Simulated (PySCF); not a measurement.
# Geometry relaxation, with input and output: C$_{3}$H$_{4}$BrClSi

- system: C$_{3}$H$_{4}$BrClSi, SMILES ClCC#C[SiH2]Br
- method: PBE0-D3(BJ)/def2-SVP geometry optimisation, gas phase (PySCF 2.14.0)

It belongs to a series of runs on one base structure; here: H on C replaced by CH2Cl.

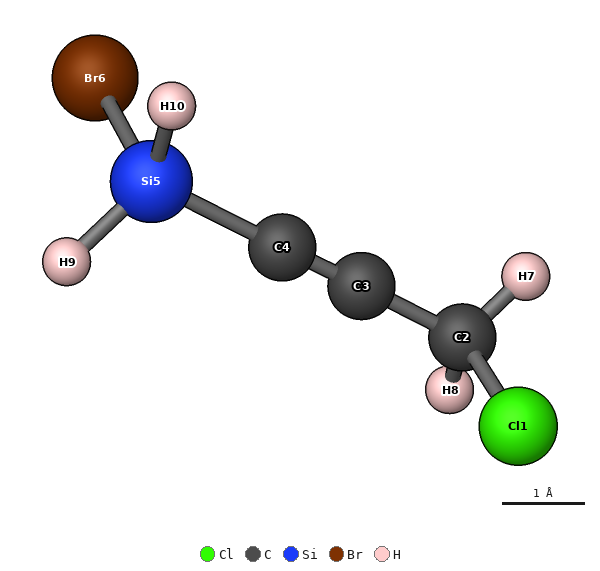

Fig. 1: The input geometry (ball-and-stick view, seen at an oblique angle; atoms are numbered from 1 in the order of the input). Bond lengths as drawn: Br–Si 2.23 Å, C–C 1.15 to 1.45 Å, C–Cl 1.83 Å, C–H 1.09 to 1.10 Å, C–Si 1.88 Å and H–Si 1.45 to 1.47 Å.

The input:
```
{"job": {"xc": "PBE0", "basis": "def2-SVP", "d3": "d3bj", "grid": 1, "shake": 0.01, "kind": "geom"}, "charge": 0, "multiplicity": 1}
Cl     2.923170    -0.575070     1.498430
C      2.220310    -0.021140    -0.095430
C      0.770070    -0.009400    -0.041530
C     -0.377240    -0.013870     0.070710
Si    -2.252410    -0.006540     0.132980
Br    -2.930090     0.677250    -1.873440
H      2.626940     0.980820    -0.289550
H      2.597330    -0.714380    -0.852990
H     -2.787980    -1.334760     0.337880
H     -2.739680     0.996170     1.091890
```

The first line tells a small driver script what to run in PySCF; the rest is the geometry in Å.

Machine: 1 CPU thread, shared host.

Command:
```bash
OMP_NUM_THREADS=1 python <driver script> task.json out
```

What the program printed:
```
step   0  E = -3439.20763211  max force = 0.178389
step   1  E = -3439.21906239  max force = 0.024349
step   2  E = -3439.21965649  max force = 0.006174
step   3  E = -3439.21978442  max force = 0.001841
step   4  E = -3439.21982640  max force = 0.002169
step   5  E = -3439.21986711  max force = 0.000618
step   6  E = -3439.21988073  max force = 0.000708
step   7  E = -3439.21989431  max force = 0.002141
step   8  E = -3439.21989200  max force = 0.002846
step   9  E = -3439.21988628  max force = 0.001904
step  10  E = -3439.21989235  max force = 0.000745
step  11  E = -3439.21989856  max force = 0.000588
step  12  E = -3439.21990388  max force = 0.000722
step  13  E = -3439.21990657  max force = 0.000521
step  14  E = -3439.21990631  max force = 0.000116
optimisation converged
```

Trajectory as extended XYZ (Å, eV, eV/Å), 15 frames, from step=0 to step=14:
```
10
Properties=species:S:1:pos:R:3:forces:R:3 step=0 energy=-93585.60648
Cl    2.9232   -0.5751    1.4984   -0.1880   0.1951  -0.5139
C     2.2203   -0.0211   -0.0954    0.0252  -0.0904   0.6076
C     0.7701   -0.0094   -0.0415    8.3022  -0.0237  -0.5530
C    -0.3772   -0.0139    0.0707   -9.1731  -0.0698   0.7460
Si   -2.2524   -0.0065    0.1330    1.3713   0.7106  -0.6315
Br   -2.9301    0.6773   -1.8734   -0.0655  -0.0131  -0.0797
H     2.6269    0.9808   -0.2895   -0.0077  -0.0046  -0.0030
H     2.5973   -0.7144   -0.8530    0.0180  -0.0787  -0.1347
H    -2.7880   -1.3348    0.3379   -0.2256  -0.6952   0.2459
H    -2.7397    0.9962    1.0919   -0.0568   0.0699   0.3163
10
Properties=species:S:1:pos:R:3:forces:R:3 step=1 energy=-93585.91751
Cl    3.2193   -0.5064    1.2288   -0.1829   0.0171  -0.0206
C     2.2150   -0.0311   -0.1857    0.3916  -0.0077  -0.0304
C     0.7934   -0.0707    0.0438   -1.2521  -0.0324   0.1672
C    -0.4301   -0.0716    0.1626    0.9364   0.1125  -0.1203
Si   -2.2560    0.0263    0.2199    0.1029  -0.2085   0.0273
Br   -2.9968    0.6795   -1.7744    0.0289   0.0209   0.0141
H     2.5235    0.9886   -0.4604   -0.0051  -0.0138  -0.0213
H     2.4944   -0.7094   -1.0059   -0.0431   0.0274  -0.0091
H    -2.8201   -1.3224    0.5015   -0.0069   0.0415  -0.0055
H    -2.7101    1.0054    1.2399    0.0302   0.0430  -0.0015
10
Properties=species:S:1:pos:R:3:forces:R:3 step=2 energy=-93585.93368
Cl    3.1518   -0.5120    1.2605   -0.0423  -0.0035   0.0029
C     2.2161   -0.0285   -0.1911    0.1300  -0.0012   0.0380
C     0.7867   -0.0581    0.0199   -0.3175  -0.0015  -0.0093
C    -0.4281   -0.0606    0.1403    0.2835   0.0457  -0.0406
Si   -2.2464    0.0166    0.2198   -0.0149  -0.0625   0.0417
Br   -3.0027    0.6810   -1.7638   -0.0022   0.0107  -0.0184
H     2.5424    0.9867   -0.4610   -0.0114  -0.0042  -0.0110
H     2.5035   -0.7111   -1.0041   -0.0200  -0.0006  -0.0038
H    -2.8092   -1.3292    0.5075   -0.0064   0.0098  -0.0007
H    -2.6817    1.0035    1.2420    0.0012   0.0072   0.0012
10
Properties=species:S:1:pos:R:3:forces:R:3 step=3 energy=-93585.93716
Cl    3.1091   -0.5209    1.2880    0.0061  -0.0024  -0.0047
C     2.2219   -0.0287   -0.1888   -0.0117  -0.0040   0.0369
C     0.7865   -0.0453   -0.0021    0.0930   0.0010  -0.0432
C    -0.4249   -0.0464    0.1171   -0.0947   0.0197  -0.0026
Si   -2.2437    0.0144    0.2163    0.0027   0.0032   0.0112
Br   -3.0225    0.6805   -1.7595   -0.0016   0.0011  -0.0074
H     2.5629    0.9822   -0.4558    0.0022  -0.0004   0.0029
H     2.5145   -0.7162   -0.9957    0.0034  -0.0088   0.0059
H    -2.7991   -1.3328    0.5086    0.0026  -0.0020   0.0005
H    -2.6722    1.0014    1.2421   -0.0019  -0.0074   0.0004
10
Properties=species:S:1:pos:R:3:forces:R:3 step=4 energy=-93585.93830
Cl    3.0894   -0.5283    1.3043    0.0109  -0.0032   0.0030
C     2.2245   -0.0310   -0.1834   -0.0330  -0.0013   0.0129
C     0.7865   -0.0378   -0.0134    0.1116  -0.0068  -0.0194
C    -0.4252   -0.0357    0.1026   -0.0922   0.0153  -0.0030
Si   -2.2434    0.0170    0.2106   -0.0033   0.0112  -0.0034
Br   -3.0352    0.6813   -1.7613   -0.0003  -0.0001  -0.0012
H     2.5761    0.9769   -0.4480    0.0030  -0.0005   0.0044
H     2.5214   -0.7220   -0.9857    0.0045  -0.0057   0.0060
H    -2.7905   -1.3331    0.5050    0.0017  -0.0032  -0.0003
H    -2.6711    1.0010    1.2395   -0.0029  -0.0058   0.0010
10
Properties=species:S:1:pos:R:3:forces:R:3 step=5 energy=-93585.93941
Cl    3.0633   -0.5416    1.3313    0.0046  -0.0027   0.0086
C     2.2279   -0.0374   -0.1706   -0.0214   0.0041  -0.0171
C     0.7874   -0.0288   -0.0254    0.0318  -0.0176   0.0237
C    -0.4258   -0.0193    0.0822   -0.0190   0.0125  -0.0095
Si   -2.2439    0.0245    0.1971   -0.0022   0.0071  -0.0126
Br   -3.0499    0.6861   -1.7703    0.0021   0.0004   0.0031
H     2.5954    0.9658   -0.4313    0.0029  -0.0009   0.0041
H     2.5310   -0.7336   -0.9661    0.0033  -0.0014   0.0039
H    -2.7793   -1.3302    0.4929   -0.0004  -0.0006  -0.0037
H    -2.6737    1.0027    1.2305   -0.0015  -0.0008  -0.0005
10
Properties=species:S:1:pos:R:3:forces:R:3 step=6 energy=-93585.93978
Cl    3.0485   -0.5519    1.3515   -0.0014  -0.0021   0.0084
C     2.2295   -0.0440   -0.1585   -0.0035   0.0058  -0.0235
C     0.7881   -0.0259   -0.0271   -0.0218  -0.0183   0.0364
C    -0.4262   -0.0096    0.0719    0.0254   0.0092  -0.0110
Si   -2.2446    0.0318    0.1840   -0.0013   0.0008  -0.0101
Br   -3.0521    0.6933   -1.7825    0.0033   0.0016   0.0023
H     2.6066    0.9564   -0.4168    0.0009  -0.0017   0.0029
H     2.5362   -0.7433   -0.9500    0.0006   0.0008   0.0026
H    -2.7757   -1.3250    0.4786   -0.0020   0.0014  -0.0061
H    -2.6778    1.0066    1.2192   -0.0003   0.0025  -0.0020
10
Properties=species:S:1:pos:R:3:forces:R:3 step=7 energy=-93585.94015
Cl    3.0130   -0.5800    1.4058   -0.0133   0.0003   0.0029
C     2.2325   -0.0639   -0.1226    0.0336   0.0045  -0.0193
C     0.7897   -0.0240   -0.0224   -0.1101  -0.0081   0.0394
C    -0.4267    0.0116    0.0511    0.0935  -0.0051  -0.0046
Si   -2.2462    0.0531    0.1458    0.0009  -0.0109   0.0008
Br   -3.0425    0.7178   -1.8234    0.0052   0.0039  -0.0025
H     2.6310    0.9297   -0.3747   -0.0032  -0.0025  -0.0003
H     2.5466   -0.7706   -0.9047   -0.0042   0.0040  -0.0008
H    -2.7745   -1.3068    0.4329   -0.0048   0.0055  -0.0101
H    -2.6904    1.0213    1.1824    0.0024   0.0084  -0.0055
10
Properties=species:S:1:pos:R:3:forces:R:3 step=8 energy=-93585.94009
Cl    2.9711   -0.6149    1.4741   -0.0197   0.0032  -0.0043
C     2.2343   -0.0910   -0.0741    0.0564  -0.0023  -0.0003
C     0.7908   -0.0278   -0.0072   -0.1463   0.0141   0.0161
C    -0.4264    0.0319    0.0326    0.1168  -0.0271   0.0127
Si   -2.2473    0.0809    0.0951    0.0021  -0.0156   0.0102
Br   -3.0119    0.7536   -1.8830    0.0039   0.0043  -0.0083
H     2.6550    0.8953   -0.3187   -0.0054  -0.0022  -0.0031
H     2.5558   -0.8054   -0.8459   -0.0067   0.0058  -0.0042
H    -2.7823   -1.2793    0.3684   -0.0059   0.0077  -0.0111
H    -2.7065    1.0450    1.1289    0.0046   0.0119  -0.0076
10
Properties=species:S:1:pos:R:3:forces:R:3 step=9 energy=-93585.93993
Cl    2.9346   -0.6459    1.5373   -0.0149   0.0045  -0.0085
C     2.2342   -0.1168   -0.0260    0.0460  -0.0099   0.0217
C     0.7904   -0.0372    0.0144   -0.0979   0.0358  -0.0200
C    -0.4259    0.0425    0.0231    0.0731  -0.0444   0.0292
Si   -2.2473    0.1066    0.0462    0.0033  -0.0082   0.0104
Br   -2.9657    0.7894   -1.9452   -0.0021   0.0016  -0.0111
H     2.6702    0.8643   -0.2645   -0.0040  -0.0008  -0.0031
H     2.5617   -0.8366   -0.7903   -0.0047   0.0049  -0.0047
H    -2.7994   -1.2499    0.3026   -0.0039   0.0062  -0.0064
H    -2.7203    1.0720    1.0726    0.0051   0.0103  -0.0075
10
Properties=species:S:1:pos:R:3:forces:R:3 step=10 energy=-93585.94010
Cl    2.9349   -0.6449    1.5367   -0.0098   0.0035  -0.0039
C     2.2344   -0.1163   -0.0263    0.0264  -0.0106   0.0196
C     0.7900   -0.0385    0.0147   -0.0319   0.0314  -0.0211
C    -0.4259    0.0393    0.0245    0.0189  -0.0383   0.0254
Si   -2.2472    0.1059    0.0465    0.0030  -0.0048   0.0086
Br   -2.9639    0.7898   -1.9454   -0.0006   0.0006  -0.0081
H     2.6689    0.8654   -0.2650   -0.0032  -0.0001  -0.0025
H     2.5622   -0.8356   -0.7909   -0.0034   0.0047  -0.0053
H    -2.8024   -1.2493    0.3026   -0.0033   0.0037  -0.0052
H    -2.7185    1.0725    1.0726    0.0038   0.0100  -0.0075
10
Properties=species:S:1:pos:R:3:forces:R:3 step=11 energy=-93585.94027
Cl    2.9352   -0.6433    1.5361   -0.0043   0.0027   0.0006
C     2.2346   -0.1155   -0.0267    0.0064  -0.0108   0.0148
C     0.7897   -0.0403    0.0148    0.0193   0.0253  -0.0188
C    -0.4260    0.0342    0.0264   -0.0209  -0.0302   0.0192
Si   -2.2471    0.1049    0.0470    0.0015  -0.0022   0.0072
Br   -2.9612    0.7904   -1.9455    0.0008  -0.0004  -0.0055
H     2.6671    0.8670   -0.2655   -0.0014   0.0003  -0.0012
H     2.5630   -0.8342   -0.7915   -0.0014   0.0047  -0.0053
H    -2.8072   -1.2482    0.3024   -0.0023   0.0015  -0.0036
H    -2.7158    1.0733    1.0726    0.0023   0.0092  -0.0075
10
Properties=species:S:1:pos:R:3:forces:R:3 step=12 energy=-93585.94041
Cl    2.9366   -0.6411    1.5350    0.0001   0.0020   0.0042
C     2.2348   -0.1145   -0.0272   -0.0079  -0.0095   0.0083
C     0.7895   -0.0429    0.0151    0.0372   0.0182  -0.0134
C    -0.4263    0.0269    0.0292   -0.0321  -0.0211   0.0112
Si   -2.2472    0.1035    0.0479    0.0002   0.0001   0.0058
Br   -2.9571    0.7914   -1.9456    0.0016  -0.0018  -0.0039
H     2.6644    0.8692   -0.2664    0.0004   0.0004   0.0003
H     2.5642   -0.8321   -0.7926    0.0005   0.0042  -0.0046
H    -2.8139   -1.2469    0.3024   -0.0008  -0.0002  -0.0015
H    -2.7125    1.0747    1.0724    0.0009   0.0075  -0.0066
10
Properties=species:S:1:pos:R:3:forces:R:3 step=13 energy=-93585.94048
Cl    2.9386   -0.6388    1.5338    0.0012   0.0017   0.0048
C     2.2348   -0.1135   -0.0277   -0.0105  -0.0069   0.0027
C     0.7893   -0.0455    0.0152    0.0268   0.0106  -0.0060
C    -0.4269    0.0194    0.0319   -0.0213  -0.0119   0.0037
Si   -2.2475    0.1021    0.0488   -0.0008   0.0017   0.0041
Br   -2.9530    0.7925   -1.9455    0.0017  -0.0036  -0.0034
H     2.6617    0.8714   -0.2670    0.0013   0.0006   0.0017
H     2.5655   -0.8297   -0.7939    0.0012   0.0032  -0.0032
H    -2.8205   -1.2458    0.3026    0.0003  -0.0005   0.0005
H    -2.7095    1.0763    1.0719    0.0000   0.0051  -0.0048
10
Properties=species:S:1:pos:R:3:forces:R:3 step=14 energy=-93585.94048
Cl    2.9417   -0.6367    1.5310    0.0003   0.0010   0.0036
C     2.2346   -0.1120   -0.0293   -0.0051  -0.0021  -0.0018
C     0.7891   -0.0479    0.0150    0.0060   0.0017   0.0018
C    -0.4275    0.0115    0.0347   -0.0037  -0.0018  -0.0027
Si   -2.2478    0.1000    0.0509   -0.0007   0.0032   0.0017
Br   -2.9497    0.7924   -1.9441    0.0014  -0.0058  -0.0041
H     2.6585    0.8743   -0.2681    0.0008   0.0003   0.0025
H     2.5667   -0.8261   -0.7969    0.0006   0.0016  -0.0013
H    -2.8266   -1.2453    0.3050    0.0007   0.0000   0.0022
H    -2.7064    1.0780    1.0719   -0.0003   0.0019  -0.0020
```

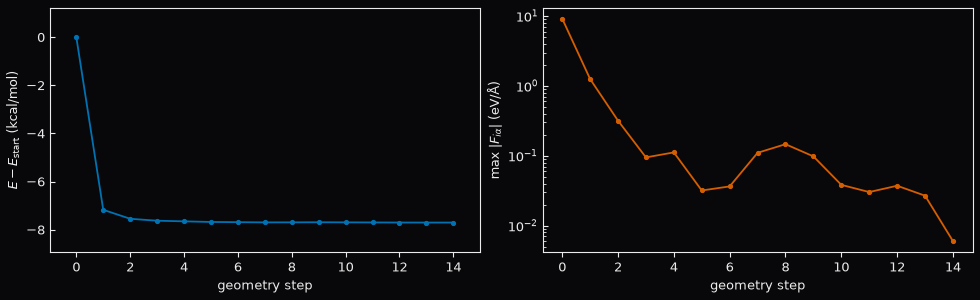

Fig. 2: Progress of the relaxation, step by step (steps are counted from 0).

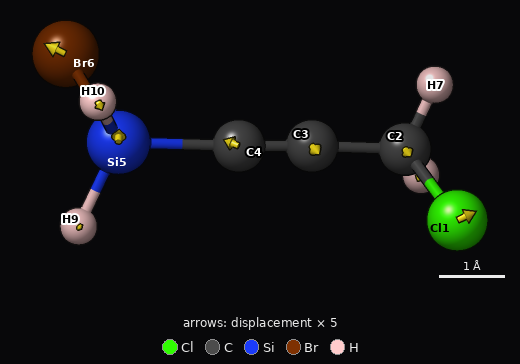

Fig. 3: The starting structure with the displacements as yellow arrows, magnified 5 times (ball-and-stick view, seen at a tilt). The two geometries are laid on each other by the best rigid fit. The energy falls by 7.70 kcal/mol in 14 geometry steps. The largest force component goes from 9.2 to 0.006 eV/Å. Br6 moves most after the best rigid fit: 0.078 Å. By element the largest moves are Br 0.078 Å, Cl 0.069 Å, Si 0.057 Å, C 0.057 Å, H 0.035 Å. Distances before and after: C3–C4 1.153 → 1.218 Å, C4–Si5 1.876 → 1.823 Å, Si5–H9 1.447 → 1.486 Å, Cl1–C2 1.828 → 1.792 Å. Among the angles that change: H9–Si5–H10 114.3° → 111.0°, C3–C4–Si5 176.3° → 179.6°, C4–Si5–Br6 106.0° → 108.8°. (Atoms are counted from 1 in the order of the input.)

Summary:

| quantity | value |
| --- | --- |
| outcome | converged |
| total energy | −3439.219906 hartree |
| dipole moment | 0.91 D |
| point group | Cs |
| wall time | 1.8 min |
| peak memory | 0.52 GiB |

Hardware used: one thread of Arm Neoverse V2. The machine was shared with other jobs.
